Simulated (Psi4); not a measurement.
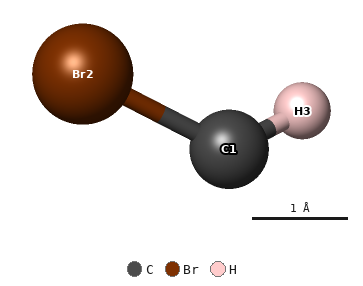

The structure (ball-and-stick view, seen at a tilt; atoms are numbered from 1 in the order of the input). Bond lengths as drawn: Br–C 1.79 Å and C–H 1.07 Å.

## Excited-state calculation, with input and output: CHBr

- system: CHBr, multiplicity 3, SMILES [CH]Br
- method: TDA (BOP)/6-311G**, UKS (Psi4 1.11)

The geometry comes from this level: GFN2-xTB.

## The input (calc.dat)
```python
memory 1.6 GB

molecule {
  0 3
  C
  Br 1 r2
  H 1 r3 2 a3

  r2 = 1.78735
  r3 = 1.067935
  a3 = 126.56091
  symmetry c1
  no_reorient
  no_com
}

set {
  basis     6-311G**
  reference uks
  save_jk   true
}

from psi4.driver.procrouting.response.scf_response import tdscf_excitations
e, wfn = energy("bop", return_wfn=True)
states = tdscf_excitations(wfn, states=4, tda=True)
```

Machine: 1 thread of Intel Xeon (Granite Rapids), 16 GiB of memory available, shared host.

Launched with:
```bash
psi4 calc.dat calc.out -n 1
```

## Log
```
Psi4 1.11 release

   => Loading Basis Set <=

    Name: 6-311G**
    Role: ORBITAL
    Keyword: BASIS

         ---------------------------------------------------------
                                   SCF
                              UKS Reference
                        1 Threads,   1525 MiB Core
         ---------------------------------------------------------

  ==> Geometry <==

    Molecular point group: c1
    Full point group: Cs

    Geometry (in Angstrom), charge = 0, multiplicity = 3:

       Center              X                  Y                   Z               Mass
    ------------   -----------------  -----------------  -----------------  -----------------
         C            0.009404323069     1.527460349765     0.000000000000    12.000000000000
         BR           0.009404323069    -0.259889650235     0.000000000000    78.918337600000
         H           -0.848386765866     2.163604682420     0.000000000000     1.007825032230

  Running in c1 symmetry.

  Rotational constants: A =     26.34402  B =      0.44200  C =      0.43471 [cm^-1]
  Rotational constants: A = 789773.71824  B =  13250.86615  C =  13032.21101 [MHz]
  Nuclear repulsion =   72.351761703554246

  Charge       = 0
  Multiplicity = 3
  Electrons    = 42
  Nalpha       = 22
  Nbeta        = 20

  ==> Algorithm <==

  SCF Algorithm Type is DF.
  DIIS enabled.
  MOM disabled.
  Fractional occupation disabled.
  Guess Type is SAD.
  Energy threshold   = 1.00e-06
  Density threshold  = 1.00e-06
  Integral threshold = 1.00e-12

  ==> Primary Basis <==

  Basis Set: 6-311G**
    Blend: 6-311G**
    Number of shells: 30
    Number of basis functions: 68
    Number of Cartesian functions: 72
    Spherical Harmonics?: true
    Max angular momentum: 2

  ==> DFT Potential <==

   => LibXC <=

    Version 7.1.2

   => Composite Functional: BOP <=

    BOP GGA Exchange-Correlation Functional

    Deriv               =              1
    GGA                 =           TRUE
    Meta                =          FALSE

    Exchange Hybrid     =          FALSE
    MP2 Hybrid          =          FALSE

   => Exchange Functionals <=

    1.0000     XC_GGA_X_B88

   => Correlation Functionals <=

    1.0000   XC_GGA_C_OP_B88

   => LibXC Density Thresholds  <==

    XC_GGA_C_OP_B88:  1.00E-14
    XC_GGA_X_B88:  1.00E-15

   => Molecular Quadrature <=

    Radial Scheme          =       TREUTLER
    Pruning Scheme         =           NONE
    Nuclear Scheme         =       TREUTLER

    Blocking Scheme        =         OCTREE
    BS radius alpha        =              1
    Pruning alpha          =              1
    Radial Points          =             75
    Spherical Points       =            302
    Total Points           =          64051
    Total Blocks           =            544
    Max Points             =            256
    Max Functions          =             68
    Weights Tolerance      =       1.00E-15

   => Loading Basis Set <=

    Name: (6-311G** AUX)
    Role: JKFIT
    Keyword: DF_BASIS_SCF

  ==> Integral Setup <==

  DFHelper Memory: AOs need 0.013 GiB; user supplied 1.027 GiB.
  SCF_SUBTYPE=INCORE selected. In-core MEM_DF algorithm will be used.
  Using in-core AOs.

  ==> MemDFJK: Density-Fitted J/K Matrices <==

    J tasked:                   Yes
    K tasked:                    No
    wK tasked:                   No
    Memory [MiB]:              1052
    Algorithm:                 Core
    Schwarz Cutoff:           1E-12
    Mask sparsity (%):       0.1298
    Fitting Condition:        1E-10

   => Auxiliary Basis Set <=

  Basis Set: (6-311G** AUX)
    Blend: CC-PVTZ-JKFIT
    Number of shells: 86
    Number of basis functions: 316
    Number of Cartesian functions: 400
    Spherical Harmonics?: true
    Max angular momentum: 4

  Cached 100.0% of DFT collocation blocks in 0.090 [GiB].

  Minimum eigenvalue in the overlap matrix is 1.0590482513E-02.
  Reciprocal condition number of the overlap matrix is 2.4749125693E-03.
    Using symmetric orthogonalization.

  ==> Pre-Iterations <==

  SCF Guess: Superposition of Atomic Densities via on-the-fly atomic UHF (no occupation information).

   -------------------------
    Irrep   Nso     Nmo
   -------------------------
     A         68      68
   -------------------------
    Total      68      68
   -------------------------

  ==> Iterations <==

                           Total Energy        Delta E     RMS |[F,P]|

   @DF-UKS iter SAD: -2611.04113380394392   -2.61104e+03   0.00000e+00
   @DF-UKS iter   1: -2612.03481600855594   -9.93682e-01   3.33082e-02 ADIIS/DIIS
   @DF-UKS iter   2: -2611.66367324194789    3.71143e-01   3.65463e-02 ADIIS/DIIS
   @DF-UKS iter   3: -2612.60095778133609   -9.37285e-01   4.69595e-03 ADIIS/DIIS
   @DF-UKS iter   4: -2612.61265012673903   -1.16923e-02   3.27490e-03 ADIIS/DIIS
   @DF-UKS iter   5: -2612.64032746308158   -2.76773e-02   5.34444e-04 ADIIS/DIIS
   @DF-UKS iter   6: -2612.64095183163772   -6.24369e-04   1.12032e-04 ADIIS/DIIS
   @DF-UKS iter   7: -2612.64098951414735   -3.76825e-05   1.01988e-05 DIIS
   @DF-UKS iter   8: -2612.64098993866583   -4.24518e-07   4.66495e-06 DIIS
   @DF-UKS iter   9: -2612.64099000717124   -6.85054e-08   1.12497e-06 DIIS
   @DF-UKS iter  10: -2612.64099001055092   -3.37968e-09   3.28533e-07 DIIS
  Energy and wave function converged.

  ==> Post-Iterations <==

   Electrons on quadrature grid:
      Nalpha   =   22.0000007668 ; deviation = 7.668e-07
      Nbeta    =   20.0000005628 ; deviation = 5.628e-07
      Ntotal   =   42.0000013296 ; deviation = 1.330e-06

   @Spin Contamination Metric:   4.836975904E-03
   @S^2 Expected:                2.000000000E+00
   @S^2 Observed:                2.004836976E+00
   @S   Expected:                1.000000000E+00
   @S   Observed:                1.000000000E+00

    Orbital Energies [Eh]
    ---------------------

    Alpha Occupied:

       1A   -481.122484     2A    -61.835136     3A    -55.762806
       4A    -55.759631     5A    -55.759453     6A     -9.965109
       7A     -8.424223     8A     -6.305981     9A     -6.295113
      10A     -6.294453    11A     -2.509026    12A     -2.505988
      13A     -2.505471    14A     -2.497463    15A     -2.497459
      16A     -0.775372    17A     -0.569380    18A     -0.406171
      19A     -0.316257    20A     -0.315668    21A     -0.212383
      22A     -0.168945

    Alpha Virtual:

      23A     -0.013024    24A      0.074784    25A      0.252368
      26A      0.261096    27A      0.263571    28A      0.281986
      29A      0.307759    30A      0.379481    31A      0.387838
      32A      0.525583    33A      0.542493    34A      0.546140
      35A      0.552173    36A      0.612007    37A      0.678715
      38A      0.852290    39A      1.067093    40A      1.178495
      41A      1.342444    42A      1.440063    43A      1.549315
      44A      1.761453    45A      1.794319    46A      1.840229
      47A      1.881164    48A      1.951455    49A      2.213544
      50A      2.452988    51A      2.509432    52A      2.641551
      53A      3.186180    54A      3.986551    55A      3.988274
      56A      4.074056    57A      4.104962    58A      4.320831
      59A      6.298642    60A      7.280762    61A      7.282544
      62A      7.359078    63A     23.285103    64A     47.339543
      65A    288.600404    66A    288.603340    67A    288.698628
      68A   1018.408949

    Beta Occupied:

       1A   -481.121749     2A    -61.834636     3A    -55.762259
       4A    -55.758800     5A    -55.758544     6A     -9.940090
       7A     -8.423180     8A     -6.305177     9A     -6.293794
      10A     -6.293045    11A     -2.507991    12A     -2.504707
      13A     -2.504083    14A     -2.495671    15A     -2.495666
      16A     -0.760052    17A     -0.527823    18A     -0.386355
      19A     -0.294143    20A     -0.292408

    Beta Virtual:

      21A     -0.134500    22A     -0.088762    23A      0.010154
      24A      0.089150    25A      0.263732    26A      0.266220
      27A      0.268803    28A      0.294866    29A      0.320734
      30A      0.441685    31A      0.453378    32A      0.544849
      33A      0.554152    34A      0.560347    35A      0.567047
      36A      0.647276    37A      0.703572    38A      0.870328
      39A      1.122647    40A      1.241880    41A      1.419183
      42A      1.484206    43A      1.597148    44A      1.788636
      45A      1.809296    46A      1.871793    47A      1.900757
      48A      1.981288    49A      2.237396    50A      2.484903
      51A      2.604469    52A      2.711087    53A      3.226451
      54A      3.992312    55A      3.994073    56A      4.078648
      57A      4.109494    58A      4.325092    59A      6.302494
      60A      7.285819    61A      7.287888    62A      7.361892
      63A     23.322190    64A     47.340826    65A    288.601620
      66A    288.604618    67A    288.699127    68A   1018.409701

    Final Occupation by Irrep:
              A
    DOCC [    20 ]
    SOCC [     2 ]
    NA   [    22 ]
    NB   [    20 ]

  @DF-UKS Final Energy: -2612.64099001055092

   => Energetics <=

    Nuclear Repulsion Energy =             72.3517617035542457
    One-Electron Energy =               -3776.7503702839603648
    Two-Electron Energy =                1188.7711460333525793
    DFT Exchange-Correlation Energy =     -97.0135274634970841
    Empirical Dispersion Energy =           0.0000000000000000
    VV10 Nonlocal Energy =                  0.0000000000000000
    Total Energy =                      -2612.6409900105509223

  UHF NO Occupations:
  HONO-2 :   20  A 1.9990008
  HONO-1 :   21  A 1.0000000
  HONO-0 :   22  A 1.0000000
  LUNO+0 :   23  A 0.0009992
  LUNO+1 :   24  A 0.0006512
  LUNO+2 :   25  A 0.0003891
  LUNO+3 :   26  A 0.0003620

Computation Completed

Properties will be evaluated at   0.000000,   0.000000,   0.000000 [a0]

Properties computed using the SCF density matrix

 Multipole Moments:

 ------------------------------------------------------------------------------------
     Multipole            Electronic (a.u.)      Nuclear  (a.u.)        Total (a.u.)
 ------------------------------------------------------------------------------------

 L = 1.  Multiply by 2.5417464519 to convert [e a0] to [Debye]
 Dipole X            :          0.5561761           -0.8745832           -0.3184071
 Dipole Y            :         -4.3031382            4.2183015           -0.0848367
 Dipole Z            :          0.0000000            0.0000000            0.0000000
 Magnitude           :                                                    0.3295154

 ------------------------------------------------------------------------------------

	total time  =          2 seconds =       0.03 minutes

******************************************************************************************
**********                               WARNING                                **********
**********       The names of excited state variables changed between 1.5       **********
**********     and 1.6. For a quick solution, remove the symmetry specifier     **********
**********   from the variable name. For full details, see 'Notes on Psivars'   **********
**********                        in the documentation.                         **********
******************************************************************************************

         ---------------------------------------------------------
                         TDSCF excitation energies
         ---------------------------------------------------------

  ==> Options <==

     Residual threshold  : 1.0000e-04
     Initial guess       : denominators
     Reference           : UHF
     Solver type         : TDA (Davidson)

  ==> Requested Excitations <==

      4 singlet states with A symmetry

  ==> Seeking the lowest 4 singlet states with A symmetry

                         Generalized Davidson Solver

  ==> Options <==

    Max number of iterations        = 60
    Eigenvector tolerance           = 1.0000e-04
    Max number of expansion vectors = 800

  => Iterations <=
                           Max[D[value]]     Max[|R|]   # vectors
  DavidsonSolver iter   1:   2.00458e-01  5.69727e-02     16
  DavidsonSolver iter   2:   3.90270e-03  1.12976e-02     20
  DavidsonSolver iter   3:   8.70989e-05  1.89672e-03     24
  DavidsonSolver iter   4:   2.99699e-06  4.51502e-04     28
  DavidsonSolver iter   5:   7.93768e-08  1.14547e-04     30
  DavidsonSolver iter   6:   4.72080e-09  4.31756e-05     31      Converged

******************************************************************************************
**********                               WARNING                                **********
**********  Length-gauge rotatory strengths are **NOT** gauge-origin invariant  **********
******************************************************************************************

                                    Excitation Energy         Total Energy        Oscillator Strength             Rotatory Strength
     #   Sym: GS->ES (Trans)        au              eV              au          au (length)    au (velocity)    au (length)    au (velocity)
    ---- -------------------- --------------- --------------- --------------- --------------- --------------- --------------- ---------------
     1        A->A (1 A)       0.15623         4.25115        -2612.48476      0.0001          0.0206         -0.0000          0.0000
     2        A->A (1 A)       0.15867         4.31754        -2612.48232      0.0011          0.0004         -0.0000         -0.0000
     3        A->A (1 A)       0.16643         4.52873        -2612.47456      0.0187          0.0017          0.0000          0.0000
     4        A->A (1 A)       0.19896         5.41389        -2612.44203      0.0026          0.0132         -0.0000         -0.0000

Contributing excitations
Only contributions with abs(coeff) > 1.00e-01 will be printed:

Excited State    1 (1 A):   0.15623 au   291.65 nm f = 0.0001
Alpha orbitals:
  Sums of squares: Xssq =  9.832892e-01
     22a (a) ->  23a (a)    0.991206 (98.249%)
Beta orbitals:
  Sums of squares: Xssq =  1.671080e-02
     19a (b) ->  21a (b)    0.105899 ( 1.121%)

Excited State    2 (1 A):   0.15867 au   287.16 nm f = 0.0011
Alpha orbitals:
  Sums of squares: Xssq =  1.231774e-02
     22a (a) ->  23a (a)   -0.104933 ( 1.101%)
Beta orbitals:
  Sums of squares: Xssq =  9.876823e-01
     19a (b) ->  21a (b)    0.993349 (98.674%)

Excited State    3 (1 A):   0.16643 au   273.77 nm f = 0.0187
Alpha orbitals:
  Sums of squares: Xssq =  4.575046e-02
     21a (a) ->  23a (a)    0.195155 ( 3.809%)
Beta orbitals:
  Sums of squares: Xssq =  9.542495e-01
     19a (b) ->  22a (b)   -0.283253 ( 8.023%)
     20a (b) ->  21a (b)    0.932035 (86.869%)

Excited State    4 (1 A):   0.19896 au   229.01 nm f = 0.0026
Alpha orbitals:
  Sums of squares: Xssq =  8.457207e-01
     21a (a) ->  23a (a)    0.919021 (84.460%)
Beta orbitals:
  Sums of squares: Xssq =  1.542793e-01
     19a (b) ->  22a (b)    0.376994 (14.212%)

******************************************************************************************
**********                               WARNING                                **********
**********       The names of excited state variables changed between 1.5       **********
**********     and 1.6. For a quick solution, remove the symmetry specifier     **********
**********   from the variable name. For full details, see 'Notes on Psivars'   **********
**********                        in the documentation.                         **********
******************************************************************************************

    Psi4 run time: 0:00:05.18
```

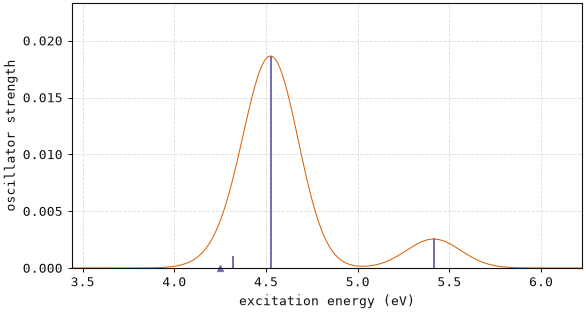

Computed excitations as sticks (degenerate states added up, dark ones marked on the axis), with a Gaussian envelope of 0.35 eV full width at half maximum, scaled to the tallest. Of the 4 states the lowest lies at 4.25 eV (f = 0.000); the strongest line is at 4.53 eV, or 274 nm (f = 0.019).

## Key numbers

- outcome: converged
- total energy: −2612.640990 hartree
- basis functions: 68
- ⟨S²⟩: 2.005
- dipole moment: 0.84 D
- lowest excitation: 4.25 eV
- wall time: 6.3 s
- peak memory: 0.31 GiB
